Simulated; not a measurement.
# Geometry relaxation, with input and output: BN (part 1 of 2)

- system: BN (6 atoms in the cell)
- method: DFT, PBEsol, plane waves, PAW, no spin polarisation

The structure was built on a prototype by a generator; it need not be a known phase.

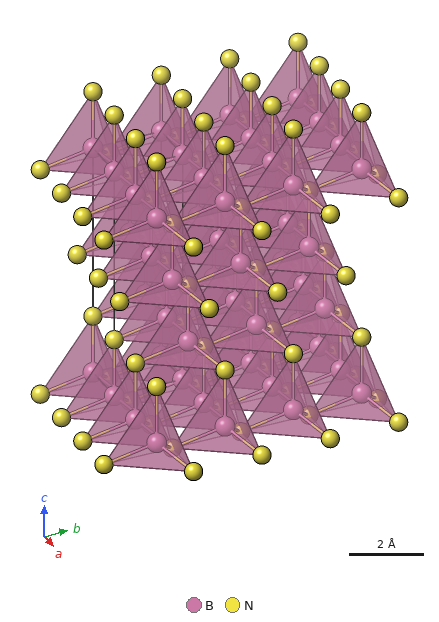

*The input geometry (polyhedral view of the cell of the calculation, repeated 3 × 3 × 1, seen slightly off an axis; polyhedra are completed across the faces of the cell).*

## The input
```yaml
crystal:
  lattice:
    - [2.5410117668, 0.0, 0.0]
    - [-1.2705058834, 2.2005807414, 0.0]
    - [0.0, 0.0, 6.304951444]
  atoms:
    - { symbol: B, position: [0.0, 0.0, 0.0] }
    - { symbol: "N", position: [0.0, 0.0, 0.25] }
    - { symbol: B, position: [0.3333333333, 0.6666666667, 0.3333333333] }
    - { symbol: "N", position: [0.3333333333, 0.6666666667, 0.5833333333] }
    - { symbol: B, position: [0.6666666667, 0.3333333333, 0.6666666667] }
    - { symbol: "N", position: [0.6666666667, 0.3333333333, 0.9166666667] }
basis:
  ecutwfc: 420
kpoints:
  mp_grid: { grid: [4, 4, 1] }
hamiltonian:
  xc: pbesol
scf:
  occupations: { method: tetrahedron }
output:
  forces: true
  eigenvalues: true
  stress: true
relax:
  adjacent_minimum: "off"
  f_tol: 0.01
  max_steps: 45
  cell: { stress_tol: 0.05 }
```

Hardware: 1 thread of Arm Neoverse V2, 24 GiB of memory available, shared host.

Launched with:
```bash
dft run input.yaml --threads 1 --pin off --max-ram 2560MiB --backend cpu --events-out ev --progress --plain --runs-dir out
```

## The program's output
```
Warning: relax: with tetrahedron occupations the Hellmann–Feynman forces and the energy need not agree along the walk (scf.occupations.method in the input reference, under Limitations); prefer a smearing scheme for the relaxation and re-run the relaxed geometry with tetrahedron occupations for the final energies/DOS
Warning: output.forces, output.stress, relax.cell or npt_langevin: where a Kohn–Sham band that disperses or a degenerate level is filled in part under the method tetrahedron, the forces or the stress that this run publishes need not agree with its energy (scf.occupations.method in the input reference, under Limitations); prefer a smearing scheme for the forces or the stress
The last accepted step is kept in [file] (removed where the run ends without a failure and the disk answers)
band count auto-derived: 19 (N_el = 24.0; filled up to band 12; 18 by the electrons, moments and atoms)
Engine: dft, aarch64-unknown-linux-gnu
Pseudopotentials: kind: paw
Pseudopotential: B, paw, valence charge 3, recommended cutoff 420 eV (normal), B.paw
Pseudopotential: N, paw, valence charge 5, recommended cutoff 420 eV (normal), N.paw
Functional definition: PBEsol
  exchange = pbesol_x
  correlation = pbesol_c
Crystal: 6 atoms, lattice volume = 35.255 Å³
Basis set: ecut = 420 eV, 723 PW (Γ), exchange–correlation on 36×36×90 points (8 copies of the dense FFT grid, shifted against one another)
Bands: 19, of which v1, the nominal top of the filled ones, is band 12 counted from 1 (11 counted from 0)
Symmetry: 18 space group operations
Space group: R3m (ITA 160), of the structure as read, at distance tolerance 3.3e-5 Å
k-points: 4 of 16 (time reversal used)
Non-local potential: B, projectors of the file, l = 0: 2, l = 1: 2, l = 2: 1
Non-local potential: N, projectors of the file, l = 0: 2, l = 1: 2, l = 2: 1
PAW form: soft (Blöchl's): semilocal exchange-correlation on the pseudo side does not see the compensation charge
PAW frozen core: B, regenerated for the run's functional, and the local potential with it (the file was generated under x = pbe(κ = 0.804, μ = 0.2195149727645171), c = pbe(β = 0.06672455060314922))
PAW frozen core: N, regenerated for the run's functional, and the local potential with it (the file was generated under x = pbe(κ = 0.804, μ = 0.2195149727645171), c = pbe(β = 0.06672455060314922))
PAW one-centre angular grid: B, 110 points (default); XC on 64 Gauss nodes
PAW one-centre angular grid: N, 110 points (default); XC on 64 Gauss nodes
Initial density: superposition of atomic densities (neutral atoms: chi_scale 0, normalization atom), corrected by the library's trained network
Initial wavefunctions: pseudopotential atomic-orbital guess
Functional: x = pbesol(κ = 0.804, μ = 0.12345679012345678), c = pbesol(β = 0.046)
SCF iter   1: F=—  HF=-1601.282795 eV  |F-HF|=—  |Δ(HF+E_count)|=         —  Δρ=6.86e-3  dr2=1.18e-2  ethr=1.77e-3  ⟨swp⟩=6.5  Hψ=390  notcnv=0
preconditioner: auto → none  [insulator: Δε(μ)=4.190 eV  Ē_g=18.147 eV  n_scr=4 (ndim 8)  ℏωp=30.6 eV  f_vac=0.000  ε∞_Penn≈3.9]
SCF iter   2: F=—  HF=-1601.279480 eV  |F-HF|=—  |Δ(HF+E_count)|=   3.32e-3  Δρ=1.92e-3  dr2=1.01e-3  ethr=4.93e-5  ⟨swp⟩=2.8  Hψ=168  notcnv=0  defer=10
SCF iter   3: F=—  HF=-1601.279218 eV  |F-HF|=—  |Δ(HF+E_count)|=   2.62e-4  Δρ=7.47e-4  dr2=1.18e-4  ethr=4.19e-6  ⟨swp⟩=2.0  Hψ=120  notcnv=0  defer=10
SCF iter   4: F=—  HF=-1601.279210 eV  |F-HF|=—  |Δ(HF+E_count)|=   7.91e-6  Δρ=1.84e-4  dr2=5.93e-6  ethr=4.91e-7  ⟨swp⟩=3.0  Hψ=128  notcnv=0  defer=10
SCF iter   5: F=—  HF=-1601.279220 eV  |F-HF|=—  |Δ(HF+E_count)|=   9.93e-6  Δρ=1.95e-5  dr2=6.15e-8  ethr=2.47e-8  ⟨swp⟩=2.8  Hψ=129  notcnv=0  defer=10
SCF iter   6: F=—  HF=-1601.279218 eV  |F-HF|=—  |Δ(HF+E_count)|=   2.08e-6  Δρ=1.30e-6  dr2=2.89e-10  ethr=2.56e-10  ⟨swp⟩=2.8  Hψ=125  notcnv=0  defer=10
SCF iter   7: F=-1601.279218 eV  HF=-1601.279218 eV  |F-HF|=2.05e-12  |Δ(HF+E_count)|=  9.23e-11  Δρ=1.49e-7  dr2=2.24e-12  ethr=1.00e-12  ⟨swp⟩=4.0  Hψ=236  notcnv=0
SCF 1 converged in 7 iterations: F = -1601.279218 eV  dr2 = 2.24e-12
  greatest PAW one-centre occupation: 0.783 electrons in one spin orbital (limit 2), on the N atom at site 5 (counted from 0), in its partial waves of l = 0
relax step   1: F+E_penalty+E_count = -1601.27921803 eV  Δ(F+E_penalty+E_count) = +0.000e0 eV  max|allowed force component| = 9.716e-2 eV/Å  Δτ_max = 0.0000 Å  P = -0.219 GPa  Ω = 35.255 Å³  (7 SCF iters, accepted)
Crystal: 6 atoms, lattice volume = 35.239 Å³
Initial density: handed on by an earlier stage of this run
Initial wavefunctions: those handed on with the density
iter 1 solved again at ethr=6.53e-6 eV; its pass at ethr=3.10e-3 eV (dr2=1.57e-3 eV) is discarded
SCF iter   1: F=—  HF=-1601.295978 eV  |F-HF|=—  |Δ(HF+E_count)|=         —  Δρ=3.15e-3  dr2=1.54e-3  ethr=6.53e-6  ⟨swp⟩=3.0  Hψ=503  notcnv=0
preconditioner: auto → none  [insulator: Δε(μ)=4.174 eV  Ē_g=18.190 eV  n_scr=4 (ndim 8)  ℏωp=30.6 eV  f_vac=0.000  ε∞_Penn≈3.8]
SCF iter   2: F=—  HF=-1601.295492 eV  |F-HF|=—  |Δ(HF+E_count)|=   4.86e-4  Δρ=1.39e-3  dr2=2.49e-4  ethr=6.40e-6  ⟨swp⟩=2.2  Hψ=115  notcnv=0
SCF iter   3: F=—  HF=-1601.295434 eV  |F-HF|=—  |Δ(HF+E_count)|=   5.83e-5  Δρ=1.47e-4  dr2=3.10e-6  ethr=1.04e-6  ⟨swp⟩=2.8  Hψ=149  notcnv=0
SCF iter   4: F=—  HF=-1601.295424 eV  |F-HF|=—  |Δ(HF+E_count)|=   1.02e-5  Δρ=6.34e-5  dr2=6.95e-7  ethr=1.29e-8  ⟨swp⟩=2.0  Hψ=149  notcnv=0
SCF iter   5: F=—  HF=-1601.295426 eV  |F-HF|=—  |Δ(HF+E_count)|=   2.54e-6  Δρ=5.40e-6  dr2=4.42e-9  ethr=2.90e-9  ⟨swp⟩=2.0  Hψ=142  notcnv=0
SCF iter   6: F=—  HF=-1601.295426 eV  |F-HF|=—  |Δ(HF+E_count)|=   1.02e-9  Δρ=8.88e-7  dr2=1.03e-10  ethr=1.84e-11  ⟨swp⟩=2.8  Hψ=154  notcnv=0
SCF iter   7: F=-1601.295426 eV  HF=-1601.295426 eV  |F-HF|=6.82e-13  |Δ(HF+E_count)|=  8.64e-12  Δρ=5.48e-8  dr2=3.33e-13  ethr=1.00e-12  ⟨swp⟩=4.0  Hψ=221  notcnv=0
SCF 2 converged in 7 iterations: F = -1601.295426 eV  dr2 = 3.33e-13
relax step   2: F+E_penalty+E_count = -1601.29542630 eV  Δ(F+E_penalty+E_count) = -1.621e-2 eV  max|allowed force component| = 2.805e-1 eV/Å  Δτ_max = 0.0049 Å  P = -0.143 GPa  Ω = 35.239 Å³  energy of the carried Pulay correction = +1.173e-4 eV  (7 SCF iters, accepted)
Crystal: 6 atoms, lattice volume = 35.234 Å³
iter 1 solved again at ethr=3.54e-7 eV; its pass at ethr=3.10e-3 eV (dr2=8.50e-5 eV) is discarded
SCF iter   1: F=—  HF=-1601.298562 eV  |F-HF|=—  |Δ(HF+E_count)|=         —  Δρ=7.00e-4  dr2=8.26e-5  ethr=3.54e-7  ⟨swp⟩=4.0  Hψ=453  notcnv=0
preconditioner: auto → none  [insulator: Δε(μ)=4.216 eV  Ē_g=18.192 eV  n_scr=4 (ndim 8)  ℏωp=30.6 eV  f_vac=0.000  ε∞_Penn≈3.8]
SCF iter   2: F=—  HF=-1601.298535 eV  |F-HF|=—  |Δ(HF+E_count)|=   2.72e-5  Δρ=2.92e-4  dr2=1.03e-5  ethr=3.44e-7  ⟨swp⟩=3.0  Hψ=147  notcnv=0
SCF iter   3: F=—  HF=-1601.298532 eV  |F-HF|=—  |Δ(HF+E_count)|=   2.68e-6  Δρ=4.93e-5  dr2=2.18e-7  ethr=4.31e-8  ⟨swp⟩=3.0  Hψ=147  notcnv=0
SCF iter   4: F=—  HF=-1601.298537 eV  |F-HF|=—  |Δ(HF+E_count)|=   4.97e-6  Δρ=1.62e-5  dr2=6.90e-8  ethr=9.10e-10  ⟨swp⟩=2.0  Hψ=144  notcnv=0
SCF iter   5: F=—  HF=-1601.298537 eV  |F-HF|=—  |Δ(HF+E_count)|=   2.16e-8  Δρ=1.71e-6  dr2=2.84e-10  ethr=2.88e-10  ⟨swp⟩=2.0  Hψ=143  notcnv=0
SCF iter   6: F=-1601.298537 eV  HF=-1601.298537 eV  |F-HF|=1.82e-12  |Δ(HF+E_count)|=  1.81e-10  Δρ=1.79e-7  dr2=2.88e-12  ethr=1.00e-12  ⟨swp⟩=4.0  Hψ=236  notcnv=0
SCF 3 converged in 6 iterations: F = -1601.298537 eV  dr2 = 2.88e-12
relax step   3: F+E_penalty+E_count = -1601.29853691 eV  Δ(F+E_penalty+E_count) = -3.111e-3 eV  max|allowed force component| = 1.707e-1 eV/Å  Δτ_max = 0.0025 Å  P = -0.098 GPa  Ω = 35.234 Å³  energy of the carried Pulay correction = +1.521e-4 eV  (6 SCF iters, accepted)
Crystal: 6 atoms, lattice volume = 35.227 Å³
iter 1 solved again at ethr=1.53e-6 eV; its pass at ethr=3.10e-3 eV (dr2=3.67e-4 eV) is discarded
SCF iter   1: F=—  HF=-1601.300662 eV  |F-HF|=—  |Δ(HF+E_count)|=         —  Δρ=1.34e-3  dr2=3.88e-4  ethr=1.53e-6  ⟨swp⟩=3.8  Hψ=434  notcnv=0
preconditioner: auto → none  [insulator: Δε(μ)=4.273 eV  Ē_g=18.197 eV  n_scr=4 (ndim 8)  ℏωp=30.6 eV  f_vac=0.000  ε∞_Penn≈3.8]
SCF iter   2: F=—  HF=-1601.300521 eV  |F-HF|=—  |Δ(HF+E_count)|=   1.41e-4  Δρ=5.23e-4  dr2=4.77e-5  ethr=1.53e-6  ⟨swp⟩=3.0  Hψ=147  notcnv=0
SCF iter   3: F=—  HF=-1601.300509 eV  |F-HF|=—  |Δ(HF+E_count)|=   1.25e-5  Δρ=7.13e-5  dr2=5.31e-7  ethr=1.99e-7  ⟨swp⟩=3.0  Hψ=149  notcnv=0
SCF iter   4: F=—  HF=-1601.300514 eV  |F-HF|=—  |Δ(HF+E_count)|=   5.22e-6  Δρ=1.29e-5  dr2=4.28e-8  ethr=2.21e-9  ⟨swp⟩=2.8  Hψ=148  notcnv=0
SCF iter   5: F=—  HF=-1601.300514 eV  |F-HF|=—  |Δ(HF+E_count)|=   1.08e-8  Δρ=4.03e-6  dr2=3.81e-9  ethr=1.78e-10  ⟨swp⟩=2.2  Hψ=146  notcnv=0
SCF iter   6: F=—  HF=-1601.300514 eV  |F-HF|=—  |Δ(HF+E_count)|=  8.20e-10  Δρ=9.32e-7  dr2=1.79e-10  ethr=1.59e-11  ⟨swp⟩=2.8  Hψ=140  notcnv=0
SCF iter   7: F=-1601.300514 eV  HF=-1601.300514 eV  |F-HF|=9.09e-13  |Δ(HF+E_count)|=  2.30e-11  Δρ=8.77e-8  dr2=1.39e-12  ethr=1.00e-12  ⟨swp⟩=4.0  Hψ=231  notcnv=0
SCF 4 converged in 7 iterations: F = -1601.300514 eV  dr2 = 1.39e-12
relax step   4: F+E_penalty+E_count = -1601.30051393 eV  Δ(F+E_penalty+E_count) = -1.977e-3 eV  max|allowed force component| = 2.546e-2 eV/Å  Δτ_max = 0.0030 Å  P = -0.033 GPa  Ω = 35.227 Å³  energy of the carried Pulay correction = +2.010e-4 eV  (7 SCF iters, accepted)
Crystal: 6 atoms, lattice volume = 35.224 Å³
iter 1 solved again at ethr=1.88e-7 eV; its pass at ethr=3.10e-3 eV (dr2=4.50e-5 eV) is discarded
SCF iter   1: F=—  HF=-1601.300548 eV  |F-HF|=—  |Δ(HF+E_count)|=         —  Δρ=4.72e-4  dr2=4.81e-5  ethr=1.88e-7  ⟨swp⟩=3.5  Hψ=439  notcnv=0
preconditioner: auto → none  [insulator: Δε(μ)=4.267 eV  Ē_g=18.200 eV  n_scr=4 (ndim 8)  ℏωp=30.7 eV  f_vac=0.000  ε∞_Penn≈3.8]
SCF iter   2: F=—  HF=-1601.300529 eV  |F-HF|=—  |Δ(HF+E_count)|=   1.84e-5  Δρ=1.85e-4  dr2=6.07e-6  ethr=1.88e-7  ⟨swp⟩=3.0  Hψ=147  notcnv=0
SCF iter   3: F=—  HF=-1601.300526 eV  |F-HF|=—  |Δ(HF+E_count)|=   3.51e-6  Δρ=2.33e-5  dr2=5.56e-8  ethr=2.53e-8  ⟨swp⟩=3.0  Hψ=149  notcnv=0
SCF iter   4: F=—  HF=-1601.300529 eV  |F-HF|=—  |Δ(HF+E_count)|=   2.88e-6  Δρ=1.92e-6  dr2=4.80e-10  ethr=2.32e-10  ⟨swp⟩=2.0  Hψ=115  notcnv=0
SCF iter   5: F=—  HF=-1601.300529 eV  |F-HF|=—  |Δ(HF+E_count)|=  2.40e-10  Δρ=8.76e-7  dr2=2.05e-10  ethr=1.00e-12  ⟨swp⟩=4.5  Hψ=245  notcnv=0
SCF iter   6: F=-1601.300529 eV  HF=-1601.300529 eV  |F-HF|=4.55e-13  |Δ(HF+E_count)|=  6.03e-11  Δρ=1.54e-7  dr2=2.41e-12  ethr=1.00e-12  ⟨swp⟩=3.0  Hψ=294  notcnv=0
SCF 5 converged in 6 iterations: F = -1601.300529 eV  dr2 = 2.41e-12
relax step   5: F+E_penalty+E_count = -1601.30052863 eV  Δ(F+E_penalty+E_count) = -1.470e-5 eV  max|allowed force component| = 2.193e-2 eV/Å  Δτ_max = 0.0009 Å  P = +0.007 GPa  Ω = 35.224 Å³  energy of the carried Pulay correction = +2.242e-4 eV  (6 SCF iters, rejected (line search))
iter 1 solved again at ethr=5.43e-8 eV; its pass at ethr=3.10e-3 eV (dr2=1.30e-5 eV) is discarded
SCF iter   1: F=—  HF=-1601.300585 eV  |F-HF|=—  |Δ(HF+E_count)|=         —  Δρ=2.59e-4  dr2=1.44e-5  ethr=5.43e-8  ⟨swp⟩=3.8  Hψ=435  notcnv=0
preconditioner: auto → none  [insulator: Δε(μ)=4.272 eV  Ē_g=18.199 eV  n_scr=4 (ndim 8)  ℏωp=30.7 eV  f_vac=0.000  ε∞_Penn≈3.8]
SCF iter   2: F=—  HF=-1601.300578 eV  |F-HF|=—  |Δ(HF+E_count)|=   6.44e-6  Δρ=1.01e-4  dr2=1.81e-6  ethr=5.43e-8  ⟨swp⟩=2.8  Hψ=146  notcnv=0
SCF iter   3: F=—  HF=-1601.300577 eV  |F-HF|=—  |Δ(HF+E_count)|=   1.06e-6  Δρ=1.31e-5  dr2=2.06e-8  ethr=7.55e-9  ⟨swp⟩=3.0  Hψ=149  notcnv=0
SCF iter   4: F=—  HF=-1601.300577 eV  |F-HF|=—  |Δ(HF+E_count)|=   4.97e-9  Δρ=5.06e-6  dr2=6.57e-9  ethr=8.59e-11  ⟨swp⟩=2.0  Hψ=145  notcnv=0
SCF iter   5: F=—  HF=-1601.300577 eV  |F-HF|=—  |Δ(HF+E_count)|=   1.91e-9  Δρ=7.80e-7  dr2=1.04e-10  ethr=2.74e-11  ⟨swp⟩=2.0  Hψ=144  notcnv=0
SCF iter   6: F=-1601.300577 eV  HF=-1601.300577 eV  |F-HF|=2.27e-13  |Δ(HF+E_count)|=  1.64e-11  Δρ=8.90e-8  dr2=7.98e-13  ethr=1.00e-12  ⟨swp⟩=4.0  Hψ=228  notcnv=0
SCF 6 converged in 6 iterations: F = -1601.300577 eV  dr2 = 7.98e-13
relax step   6: F+E_penalty+E_count = -1601.30057740 eV  Δ(F+E_penalty+E_count) = -6.347e-5 eV  max|allowed force component| = 2.078e-4 eV/Å  Δτ_max = 0.0005 Å  P = +0.003 GPa  Ω = 35.224 Å³  energy of the carried Pulay correction = +2.232e-4 eV  (6 SCF iters, accepted)
Initial wavefunctions: pseudopotential atomic-orbital guess (no wavefunctions were taken with the density)
iter 1 solved again at ethr=6.79e-8 eV; its pass at ethr=3.10e-3 eV (dr2=1.63e-5 eV) is discarded
SCF iter   1: F=—  HF=-1601.299411 eV  |F-HF|=—  |Δ(HF+E_count)|=         —  Δρ=1.52e-4  dr2=8.77e-7  ethr=6.79e-8  ⟨swp⟩=3.5  Hψ=614  notcnv=0
preconditioner: auto → none  [insulator: Δε(μ)=4.271 eV  Ē_g=18.199 eV  n_scr=4 (ndim 8)  ℏωp=30.7 eV  f_vac=0.000  ε∞_Penn≈3.8]
SCF iter   2: F=—  HF=-1601.299416 eV  |F-HF|=—  |Δ(HF+E_count)|=   4.69e-6  Δρ=7.55e-5  dr2=2.10e-7  ethr=3.65e-9  ⟨swp⟩=2.2  Hψ=113  notcnv=0
SCF iter   3: F=—  HF=-1601.299417 eV  |F-HF|=—  |Δ(HF+E_count)|=   5.78e-7  Δρ=1.10e-5  dr2=2.94e-8  ethr=8.73e-10  ⟨swp⟩=2.5  Hψ=146  notcnv=0
SCF iter   4: F=—  HF=-1601.299417 eV  |F-HF|=—  |Δ(HF+E_count)|=   7.58e-9  Δρ=1.73e-6  dr2=2.36e-10  ethr=1.22e-10  ⟨swp⟩=2.0  Hψ=143  notcnv=0
SCF iter   5: F=-1601.299417 eV  HF=-1601.299417 eV  |F-HF|=2.27e-12  |Δ(HF+E_count)|=  2.46e-10  Δρ=1.79e-7  dr2=5.08e-12  ethr=1.00e-12  ⟨swp⟩=4.0  Hψ=236  notcnv=0
SCF 7 converged in 5 iterations: F = -1601.299417 eV  dr2 = 5.08e-12
relax step   7: F+E_penalty+E_count = -1601.29941667 eV  Δ(F+E_penalty+E_count) = +1.161e-3 eV  max|allowed force component| = 1.324e-3 eV/Å  Δτ_max = 0.0000 Å  P = -0.018 GPa  Ω = 35.224 Å³  stress off target by 2.23e-1 GPa  SCF on the basis re-selected at this cell (its energy is not comparable with the rows above)  (5 SCF iters)
basis re-selected at this cell: Δ(F+E_penalty+E_count) = +1.161e-3 eV, ΔP = -0.021 GPa vs the last step (what re-selecting the basis moved, of the pressure what is left beyond the Pulay correction that the steps carried, after the strain that the cell walked since its last selection, with what the two solves' SCF thresholds leave and, on support functions, any second-order correction that the steps lacked; it is no measure of the basis error at this ecutwfc). This SCF's stress stands 2.23e-1 GPa from its target on what of the cell is left free (relax.cell.stress_tol is 5.00e-2 GPa) and its largest allowed force component is 1.32e-3 eV/Å (relax.f_tol is 1.00e-2 eV/Å): not within both, so this SCF does not close the relaxation
Crystal: 6 atoms, lattice volume = 35.222 Å³
iter 1 solved again at ethr=3.61e-9 eV; its pass at ethr=3.10e-3 eV (dr2=8.65e-7 eV) is discarded
```

The run behind this (6 atoms in its input) took 3.5 s on one thread of Arm Neoverse V2. The machine was shared with other jobs. The program was a development build.
